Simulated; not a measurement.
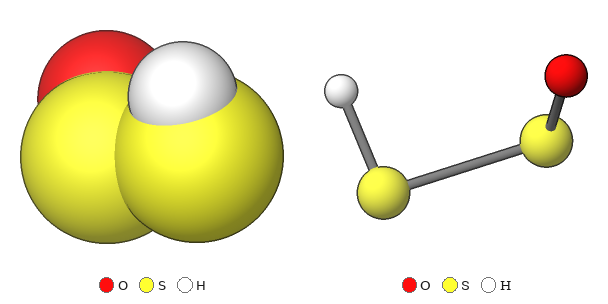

Simulated data, not a measurement (program: the program).

Both panels show the same species.

The species is neutral and a spin doublet.

What is the molecular formula?

Answer. HOS2, 4 atoms: 1 hydrogen, 1 oxygen and 2 sulfur.

How many bonds of each kind are drawn?

Answer. 1 O–S, 1 S–S, 1 S–H.

The PBE0-D4/def2-TZVP relaxation behind this (4 atoms in its input) took 40 s of wall time on 2 threads of Arm Neoverse V2. The host was shared with other jobs. The program was a development build.
